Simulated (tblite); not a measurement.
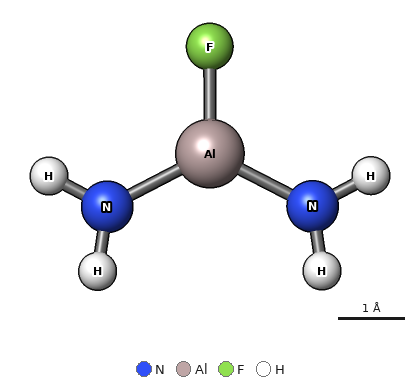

*The input geometry (ball-and-stick view, seen on its broad side). Sticks mark near contacts.*

## Run report: AlN$_{2}$H$_{4}$F, geometry relaxation

System: AlN$_{2}$H$_{4}$F, SMILES [NH2][Al]([NH2])[F].
Method: GFN2-xTB, R-SCC (tblite 0.8.0).

The geometry comes from this level: GFN2-xTB.

The input (run.py):
```python
"""GFN2-xTB geometry optimisation"""
import json
import numpy as np
from tblite.interface import Calculator
from tblite.interface import symbols_to_numbers
from scipy.optimize import minimize

symbols = list(map(str, np.loadtxt("input.xyz", skiprows=2, usecols=0, dtype=str, ndmin=1)))
numbers = np.array(symbols_to_numbers(symbols))
positions = np.loadtxt("input.xyz", skiprows=2, usecols=(1, 2, 3), ndmin=2) / 0.52917721

tb = Calculator("GFN2-xTB", numbers, positions, charge=0, uhf=0)
tb.set("verbosity", 0)
tb.set("accuracy", 0.01)
last, frames, energies, grads = [None], [], [], []

def fun(x):
    tb.update(x.reshape(-1, 3))
    last[0] = tb.singlepoint(last[0])
    return float(last[0].get('energy')), last[0].get('gradient').ravel()

def show(x):
    e, g = fun(x)
    frames.append(x.reshape(-1, 3).tolist())
    energies.append(e)
    grads.append(g.reshape(-1, 3).tolist())
    print(f"{len(energies) - 1:4d} {e:16.9f} {np.abs(g).max():12.3e} {np.linalg.norm(g):12.3e}")

print("step      energy/Eh       max grad     grad norm")
show(positions.ravel())
opt = minimize(fun, positions.ravel(), jac=True, method="BFGS", callback=show, options={"gtol": 3e-05, "maxiter": 500})
print("converged:", opt.success, "-", opt.message)
fun(opt.x)
res = last[0]
final = opt.x.reshape(-1, 3)
print("final geometry (angstrom)")
for s, p in zip(symbols, final * 0.529177210903):
    print(f"{s:<2} {p[0]:12.6f} {p[1]:12.6f} {p[2]:12.6f}")
print(f"Energy: {res.get('energy') * 2625.4996:.8f} kJ/mol")
eps = np.atleast_2d(res.get("orbital-energies")) * 27.211386
occ = np.atleast_2d(res.get("orbital-occupations"))
filled = occ.sum(axis=0) if eps.shape[0] == 1 else occ[0]
homo = np.nonzero(filled > 0.5)[0].max()
print(f"HOMO {eps[0, homo]:.4f} eV")
if homo + 1 < eps.shape[1]:
    print(f"LUMO {eps[0, homo + 1]:.4f} eV, gap {eps[0, homo + 1] - eps[0, homo]:.4f} eV")
mu = res.get("dipole") * 2.541746
print(f"dipole: {np.linalg.norm(mu):.4f} D, components " + " ".join(f"{c:.4f}" for c in mu))
q = res.get("charges")
print("Charges:", " ".join(f"{s}{i + 1}={c:+.4f}" for i, (s, c) in enumerate(zip(symbols, q))))
out = {k: np.asarray(res.get(k)).tolist() for k in ("energy", "gradient", "charges", "dipole", "orbital-energies", "orbital-occupations")}
out.update(symbols=symbols, positions=(positions * 0.529177210903).tolist(), final=final.tolist(), frames=frames, step_energies=energies, grads=grads, success=bool(opt.success))
json.dump(out, open("results.json", "w"))
```

File input.xyz:
```
8
start geometry
N     -0.689300     1.415610    -0.262150
Al    -0.200030    -0.281360    -0.412880
N      0.897740    -1.124030     0.694590
F     -0.816000    -1.142220    -1.682120
H     -1.314100     1.886490    -0.901210
H     -0.391580     2.055910     0.456800
H      1.340160    -0.718970     1.504280
H      1.173110    -2.091430     0.602680
```

Hardware: 1 thread of Intel Xeon @ 2.70GHz, 189 GiB of memory available, shared host.

Run as:
```bash
python run.py
```

Output:
```
step      energy/Eh       max grad     grad norm
   0    -13.803577289    2.085e-04    2.862e-04
   1    -13.803577342    6.303e-05    1.335e-04
   2    -13.803577367    6.823e-05    1.342e-04
   3    -13.803577409    1.006e-04    1.702e-04
   4    -13.803577471    1.025e-04    2.011e-04
   5    -13.803577518    7.820e-05    1.726e-04
   6    -13.803577550    5.348e-05    1.300e-04
   7    -13.803577581    7.005e-05    1.337e-04
   8    -13.803577614    9.909e-05    1.621e-04
   9    -13.803577651    8.589e-05    1.654e-04
  10    -13.803577684    7.170e-05    1.371e-04
  11    -13.803577714    6.317e-05    1.239e-04
  12    -13.803577742    7.453e-05    1.390e-04
  13    -13.803577771    8.277e-05    1.413e-04
  14    -13.803577794    4.667e-05    1.072e-04
  15    -13.803577807    4.213e-05    7.516e-05
  16    -13.803577817    3.867e-05    7.738e-05
  17    -13.803577828    6.382e-05    9.653e-05
  18    -13.803577845    7.407e-05    1.138e-04
  19    -13.803577865    5.744e-05    1.060e-04
  20    -13.803577880    3.205e-05    7.314e-05
  21    -13.803577887    1.904e-05    5.098e-05
converged: True - Optimization terminated successfully.
final geometry (angstrom)
N     -0.688729     1.416695    -0.263990
Al    -0.199712    -0.280480    -0.412592
N      0.897866    -1.122918     0.695202
F     -0.814391    -1.143870    -1.680803
H     -1.315728     1.887516    -0.901001
H     -0.392491     2.055709     0.456684
H      1.342412    -0.721644     1.505632
H      1.170773    -2.091009     0.600858
Energy: -36241.28822094 kJ/mol
HOMO -10.3445 eV
LUMO -6.2269 eV, gap 4.1175 eV
dipole: 2.9202 D, components 1.0855 1.5251 2.2413
Charges: N1=-0.3952 Al2=+0.3652 N3=-0.3952 F4=-0.2709 H5=+0.1811 H6=+0.1669 H7=+0.1669 H8=+0.1811
```

Trajectory as extended XYZ (Å, eV, eV/Å), 22 frames, from step=0 to step=21:
```
8
Properties=species:S:1:pos:R:3:forces:R:3 step=0 energy=-375.61447
N    -0.6893    1.4156   -0.2621    0.0029  -0.0008   0.0000
Al   -0.2000   -0.2814   -0.4129   -0.0009  -0.0011   0.0016
N     0.8977   -1.1240    0.6946   -0.0041   0.0107  -0.0018
F    -0.8160   -1.1422   -1.6821    0.0006  -0.0004  -0.0005
H    -1.3141    1.8865   -0.9012   -0.0014   0.0016   0.0001
H    -0.3916    2.0559    0.4568   -0.0014  -0.0013  -0.0016
H     1.3402   -0.7190    1.5043    0.0031  -0.0036   0.0025
H     1.1731   -2.0914    0.6027    0.0011  -0.0052  -0.0004
8
Properties=species:S:1:pos:R:3:forces:R:3 step=1 energy=-375.61448
N    -0.6893    1.4156   -0.2621    0.0014  -0.0004  -0.0018
Al   -0.2000   -0.2814   -0.4129   -0.0020  -0.0001   0.0002
N     0.8977   -1.1239    0.6946   -0.0004   0.0029  -0.0004
F    -0.8160   -1.1422   -1.6821    0.0006  -0.0003  -0.0003
H    -1.3141    1.8865   -0.9012   -0.0005   0.0008   0.0010
H    -0.3916    2.0559    0.4568   -0.0009  -0.0007  -0.0007
H     1.3402   -0.7190    1.5043    0.0027  -0.0032   0.0021
H     1.1731   -2.0915    0.6027   -0.0010   0.0012  -0.0001
8
Properties=species:S:1:pos:R:3:forces:R:3 step=2 energy=-375.61448
N    -0.6892    1.4156   -0.2622    0.0007   0.0002  -0.0022
Al   -0.2001   -0.2814   -0.4129   -0.0021   0.0000  -0.0002
N     0.8977   -1.1239    0.6946    0.0014  -0.0002   0.0007
F    -0.8160   -1.1422   -1.6821    0.0005  -0.0004  -0.0004
H    -1.3141    1.8865   -0.9012   -0.0003   0.0005   0.0011
H    -0.3916    2.0559    0.4568   -0.0007  -0.0006  -0.0003
H     1.3402   -0.7191    1.5043    0.0022  -0.0030   0.0015
H     1.1731   -2.0915    0.6027   -0.0019   0.0035  -0.0002
8
Properties=species:S:1:pos:R:3:forces:R:3 step=3 energy=-375.61448
N    -0.6892    1.4156   -0.2622    0.0000   0.0011  -0.0024
Al   -0.2001   -0.2814   -0.4128   -0.0015   0.0001  -0.0003
N     0.8977   -1.1237    0.6946    0.0030  -0.0030   0.0019
F    -0.8160   -1.1422   -1.6822    0.0003  -0.0007  -0.0005
H    -1.3141    1.8865   -0.9012   -0.0004   0.0002   0.0009
H    -0.3916    2.0558    0.4567   -0.0003  -0.0005   0.0002
H     1.3403   -0.7192    1.5044    0.0015  -0.0024   0.0008
H     1.1731   -2.0914    0.6027   -0.0027   0.0052  -0.0006
8
Properties=species:S:1:pos:R:3:forces:R:3 step=4 energy=-375.61448
N    -0.6891    1.4156   -0.2624   -0.0008   0.0021  -0.0023
Al   -0.2003   -0.2814   -0.4128    0.0001  -0.0001  -0.0001
N     0.8977   -1.1236    0.6946    0.0041  -0.0049   0.0030
F    -0.8159   -1.1423   -1.6822    0.0000  -0.0011  -0.0005
H    -1.3142    1.8866   -0.9011   -0.0009   0.0002   0.0000
H    -0.3917    2.0558    0.4567    0.0003  -0.0003   0.0011
H     1.3405   -0.7195    1.5046    0.0006  -0.0011   0.0002
H     1.1730   -2.0913    0.6026   -0.0033   0.0053  -0.0014
8
Properties=species:S:1:pos:R:3:forces:R:3 step=5 energy=-375.61448
N    -0.6890    1.4156   -0.2626   -0.0011   0.0023  -0.0017
Al   -0.2004   -0.2814   -0.4128    0.0017  -0.0001   0.0004
N     0.8977   -1.1234    0.6946    0.0033  -0.0040   0.0030
F    -0.8159   -1.1423   -1.6822   -0.0001  -0.0013  -0.0002
H    -1.3143    1.8867   -0.9010   -0.0016   0.0004  -0.0010
H    -0.3918    2.0557    0.4567    0.0007  -0.0003   0.0016
H     1.3408   -0.7197    1.5047    0.0002   0.0003   0.0003
H     1.1728   -2.0911    0.6026   -0.0031   0.0027  -0.0023
8
Properties=species:S:1:pos:R:3:forces:R:3 step=6 energy=-375.61448
N    -0.6889    1.4157   -0.2627   -0.0008   0.0018  -0.0010
Al   -0.2005   -0.2814   -0.4128    0.0025   0.0001   0.0005
N     0.8978   -1.1233    0.6947    0.0014  -0.0015   0.0020
F    -0.8158   -1.1424   -1.6823    0.0001  -0.0011   0.0005
H    -1.3143    1.8867   -0.9010   -0.0020   0.0006  -0.0015
H    -0.3918    2.0557    0.4567    0.0007  -0.0004   0.0014
H     1.3409   -0.7199    1.5048    0.0002   0.0012   0.0008
H     1.1727   -2.0910    0.6025   -0.0022  -0.0006  -0.0027
8
Properties=species:S:1:pos:R:3:forces:R:3 step=7 energy=-375.61448
N    -0.6889    1.4157   -0.2628   -0.0002   0.0008  -0.0003
Al   -0.2005   -0.2815   -0.4127    0.0026   0.0006   0.0004
N     0.8979   -1.1233    0.6947   -0.0007   0.0014   0.0007
F    -0.8158   -1.1424   -1.6823    0.0005  -0.0008   0.0014
H    -1.3144    1.8868   -0.9010   -0.0019   0.0007  -0.0014
H    -0.3918    2.0556    0.4567    0.0004  -0.0007   0.0008
H     1.3410   -0.7200    1.5049    0.0005   0.0015   0.0013
H     1.1726   -2.0909    0.6024   -0.0011  -0.0036  -0.0028
8
Properties=species:S:1:pos:R:3:forces:R:3 step=8 energy=-375.61448
N    -0.6889    1.4158   -0.2629    0.0003  -0.0003   0.0000
Al   -0.2004   -0.2815   -0.4127    0.0022   0.0014   0.0000
N     0.8979   -1.1232    0.6948   -0.0024   0.0032  -0.0006
F    -0.8158   -1.1425   -1.6823    0.0010  -0.0003   0.0024
H    -1.3145    1.8868   -0.9010   -0.0014   0.0006  -0.0008
H    -0.3918    2.0556    0.4567   -0.0002  -0.0009  -0.0001
H     1.3411   -0.7201    1.5050    0.0007   0.0012   0.0014
H     1.1724   -2.0909    0.6023   -0.0002  -0.0051  -0.0023
8
Properties=species:S:1:pos:R:3:forces:R:3 step=9 energy=-375.61448
N    -0.6889    1.4159   -0.2631    0.0005  -0.0011   0.0001
Al   -0.2004   -0.2814   -0.4127    0.0015   0.0023  -0.0006
N     0.8980   -1.1232    0.6949   -0.0031   0.0034  -0.0015
F    -0.8157   -1.1426   -1.6822    0.0016   0.0002   0.0034
H    -1.3147    1.8869   -0.9011   -0.0004   0.0003   0.0003
H    -0.3918    2.0555    0.4568   -0.0008  -0.0010  -0.0012
H     1.3413   -0.7202    1.5052    0.0006   0.0004   0.0008
H     1.1722   -2.0909    0.6021    0.0002  -0.0044  -0.0014
8
Properties=species:S:1:pos:R:3:forces:R:3 step=10 energy=-375.61448
N    -0.6888    1.4160   -0.2632    0.0003  -0.0014  -0.0001
Al   -0.2003   -0.2814   -0.4127    0.0009   0.0027  -0.0008
N     0.8980   -1.1231    0.6950   -0.0025   0.0017  -0.0015
F    -0.8157   -1.1427   -1.6821    0.0019   0.0003   0.0037
H    -1.3148    1.8870   -0.9011    0.0005  -0.0001   0.0012
H    -0.3919    2.0554    0.4568   -0.0012  -0.0008  -0.0018
H     1.3415   -0.7203    1.5053    0.0002  -0.0008  -0.0004
H     1.1720   -2.0909    0.6019    0.0000  -0.0017  -0.0003
8
Properties=species:S:1:pos:R:3:forces:R:3 step=11 energy=-375.61449
N    -0.6888    1.4160   -0.2634   -0.0001  -0.0009  -0.0003
Al   -0.2002   -0.2813   -0.4127    0.0007   0.0024  -0.0006
N     0.8980   -1.1230    0.6951   -0.0011  -0.0007  -0.0010
F    -0.8156   -1.1427   -1.6820    0.0018   0.0001   0.0032
H    -1.3150    1.8870   -0.9011    0.0009  -0.0002   0.0016
H    -0.3919    2.0553    0.4568   -0.0013  -0.0003  -0.0016
H     1.3416   -0.7204    1.5055   -0.0004  -0.0017  -0.0017
H     1.1719   -2.0910    0.6017   -0.0005   0.0015   0.0004
8
Properties=species:S:1:pos:R:3:forces:R:3 step=12 energy=-375.61449
N    -0.6888    1.4161   -0.2635   -0.0005  -0.0001  -0.0005
Al   -0.2001   -0.2812   -0.4127    0.0009   0.0014  -0.0001
N     0.8980   -1.1229    0.6952    0.0002  -0.0027  -0.0004
F    -0.8155   -1.1428   -1.6818    0.0014  -0.0004   0.0022
H    -1.3151    1.8871   -0.9011    0.0008  -0.0002   0.0013
H    -0.3920    2.0552    0.4568   -0.0010   0.0005  -0.0010
H     1.3417   -0.7205    1.5056   -0.0008  -0.0023  -0.0026
H     1.1717   -2.0910    0.6015   -0.0010   0.0038   0.0009
8
Properties=species:S:1:pos:R:3:forces:R:3 step=13 energy=-375.61449
N    -0.6888    1.4161   -0.2636   -0.0007   0.0008  -0.0003
Al   -0.2000   -0.2811   -0.4127    0.0010   0.0002   0.0005
N     0.8980   -1.1229    0.6952    0.0009  -0.0033   0.0001
F    -0.8153   -1.1429   -1.6816    0.0010  -0.0011   0.0009
H    -1.3152    1.8872   -0.9010    0.0002   0.0000   0.0005
H    -0.3920    2.0551    0.4567   -0.0005   0.0014   0.0000
H     1.3418   -0.7206    1.5056   -0.0009  -0.0022  -0.0027
H     1.1715   -2.0909    0.6014   -0.0011   0.0043   0.0010
8
Properties=species:S:1:pos:R:3:forces:R:3 step=14 energy=-375.61449
N    -0.6887    1.4161   -0.2638   -0.0005   0.0014   0.0002
Al   -0.1999   -0.2809   -0.4126    0.0008  -0.0006   0.0006
N     0.8980   -1.1228    0.6952    0.0008  -0.0022   0.0001
F    -0.8152   -1.1429   -1.6814    0.0006  -0.0017  -0.0002
H    -1.3153    1.8872   -0.9010   -0.0005   0.0003  -0.0004
H    -0.3921    2.0551    0.4567   -0.0001   0.0020   0.0007
H     1.3419   -0.7208    1.5056   -0.0005  -0.0016  -0.0018
H     1.1713   -2.0909    0.6013   -0.0006   0.0024   0.0007
8
Properties=species:S:1:pos:R:3:forces:R:3 step=15 energy=-375.61449
N    -0.6887    1.4161   -0.2638   -0.0002   0.0014   0.0006
Al   -0.1999   -0.2809   -0.4126    0.0002  -0.0006   0.0004
N     0.8980   -1.1228    0.6952    0.0001  -0.0006  -0.0002
F    -0.8151   -1.1430   -1.6813    0.0005  -0.0017  -0.0005
H    -1.3153    1.8873   -0.9010   -0.0008   0.0004  -0.0007
H    -0.3921    2.0551    0.4567   -0.0001   0.0022   0.0008
H     1.3420   -0.7209    1.5056    0.0001  -0.0009  -0.0006
H     1.1712   -2.0908    0.6012    0.0001  -0.0002   0.0003
8
Properties=species:S:1:pos:R:3:forces:R:3 step=16 energy=-375.61449
N    -0.6887    1.4162   -0.2639    0.0001   0.0011   0.0008
Al   -0.1998   -0.2808   -0.4126   -0.0005  -0.0001  -0.0001
N     0.8979   -1.1229    0.6952   -0.0005   0.0006  -0.0005
F    -0.8151   -1.1431   -1.6813    0.0006  -0.0015  -0.0004
H    -1.3153    1.8873   -0.9010   -0.0006   0.0003  -0.0006
H    -0.3922    2.0551    0.4567   -0.0002   0.0020   0.0005
H     1.3420   -0.7210    1.5056    0.0006  -0.0003   0.0003
H     1.1712   -2.0908    0.6012    0.0005  -0.0020   0.0001
8
Properties=species:S:1:pos:R:3:forces:R:3 step=17 energy=-375.61449
N    -0.6887    1.4163   -0.2639    0.0003   0.0007   0.0008
Al   -0.1998   -0.2808   -0.4126   -0.0014   0.0006  -0.0006
N     0.8979   -1.1229    0.6952   -0.0008   0.0012  -0.0006
F    -0.8150   -1.1432   -1.6812    0.0008  -0.0012  -0.0002
H    -1.3154    1.8873   -0.9010   -0.0003   0.0001  -0.0003
H    -0.3922    2.0552    0.4567   -0.0004   0.0016   0.0000
H     1.3420   -0.7211    1.5056    0.0010   0.0002   0.0010
H     1.1711   -2.0908    0.6011    0.0008  -0.0033  -0.0002
8
Properties=species:S:1:pos:R:3:forces:R:3 step=18 energy=-375.61449
N    -0.6887    1.4164   -0.2639    0.0004   0.0001   0.0007
Al   -0.1997   -0.2807   -0.4126   -0.0022   0.0014  -0.0009
N     0.8979   -1.1229    0.6952   -0.0007   0.0013  -0.0006
F    -0.8148   -1.1434   -1.6811    0.0009  -0.0006   0.0001
H    -1.3155    1.8874   -0.9010    0.0004  -0.0002   0.0004
H    -0.3923    2.0553    0.4567   -0.0008   0.0010  -0.0008
H     1.3421   -0.7212    1.5056    0.0012   0.0008   0.0016
H     1.1710   -2.0908    0.6011    0.0008  -0.0038  -0.0005
8
Properties=species:S:1:pos:R:3:forces:R:3 step=19 energy=-375.61449
N    -0.6887    1.4165   -0.2640    0.0004  -0.0004   0.0004
Al   -0.1997   -0.2807   -0.4126   -0.0024   0.0017  -0.0007
N     0.8979   -1.1229    0.6952   -0.0001   0.0005  -0.0003
F    -0.8146   -1.1436   -1.6810    0.0009   0.0001   0.0003
H    -1.3156    1.8875   -0.9010    0.0009  -0.0005   0.0010
H    -0.3923    2.0555    0.4567   -0.0010   0.0005  -0.0014
H     1.3422   -0.7214    1.5056    0.0010   0.0010   0.0015
H     1.1709   -2.0909    0.6010    0.0003  -0.0029  -0.0007
8
Properties=species:S:1:pos:R:3:forces:R:3 step=20 energy=-375.61449
N    -0.6887    1.4166   -0.2640    0.0002  -0.0006   0.0001
Al   -0.1997   -0.2805   -0.4126   -0.0016   0.0010   0.0001
N     0.8979   -1.1229    0.6952    0.0006  -0.0004   0.0001
F    -0.8145   -1.1438   -1.6808    0.0007   0.0005   0.0002
H    -1.3157    1.8875   -0.9010    0.0010  -0.0005   0.0010
H    -0.3924    2.0556    0.4567   -0.0009   0.0003  -0.0014
H     1.3424   -0.7216    1.5056    0.0005   0.0009   0.0007
H     1.1708   -2.0910    0.6009   -0.0004  -0.0011  -0.0008
8
Properties=species:S:1:pos:R:3:forces:R:3 step=21 energy=-375.61449
N    -0.6887    1.4167   -0.2640    0.0000  -0.0005   0.0000
Al   -0.1997   -0.2805   -0.4126   -0.0006  -0.0001   0.0009
N     0.8979   -1.1229    0.6952    0.0008  -0.0008   0.0003
F    -0.8144   -1.1439   -1.6808    0.0005   0.0006   0.0000
H    -1.3157    1.8875   -0.9010    0.0007  -0.0003   0.0006
H    -0.3925    2.0557    0.4567   -0.0006   0.0005  -0.0010
H     1.3424   -0.7216    1.5056    0.0001   0.0005  -0.0001
H     1.1708   -2.0910    0.6009   -0.0007   0.0001  -0.0007
```

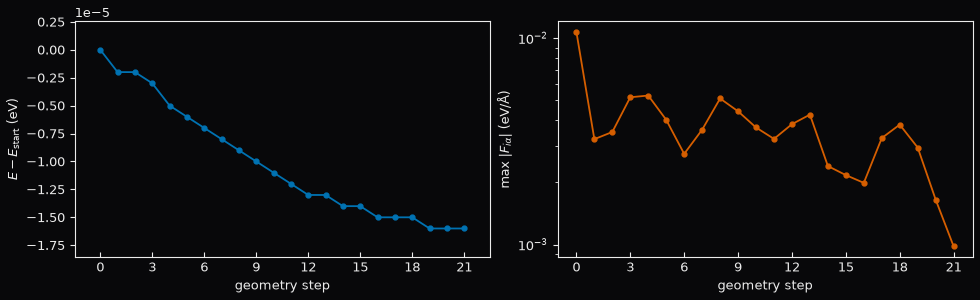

*Progress of the relaxation, step by step (steps are counted from 0).*

The atoms keep their places after the best rigid fit (all moves are under 0.005 Å). The energy falls by next to nothing (0.0 eV) in 21 geometry steps. The largest force component goes from 0.011 to 0.00098 eV/Å.

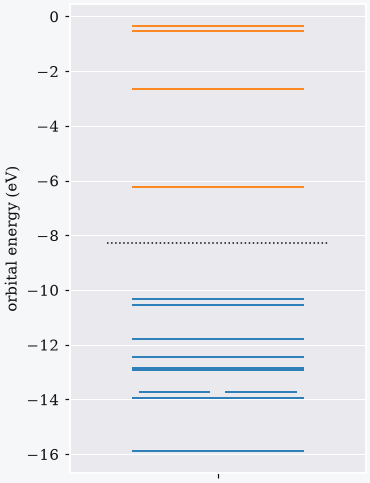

*Orbital energies near the frontier; the dotted line parts filled from empty levels, and levels within 0.02 eV of each other stand side by side.*

Highest filled −10.34 eV, lowest empty −6.23 eV, 4.11 eV apart.

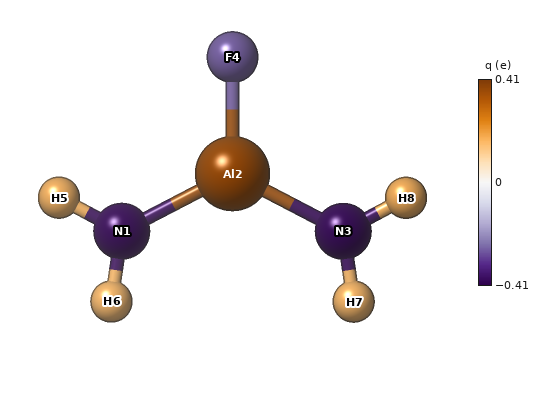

*Mulliken charges, as the colour of each atom (ball-and-stick view, seen on its broad side; atoms are numbered from 1 in the order of the input).*

By element: N −0.40, Al +0.37, F −0.27 and H +0.17 to +0.18 e.

Results in brief:

```json
{"quantity": "outcome", "value": "converged"}
{"quantity": "total energy", "value": "−13.803578 hartree"}
{"quantity": "basis functions", "value": "25"}
{"quantity": "largest force", "value": "0.001 eV/Å"}
{"quantity": "HOMO", "value": "−10.34 eV"}
{"quantity": "LUMO", "value": "−6.23 eV"}
{"quantity": "dipole moment", "value": "2.92 D"}
{"quantity": "wall time", "value": "0.67 s"}
{"quantity": "peak memory", "value": "0.081 GiB"}
```
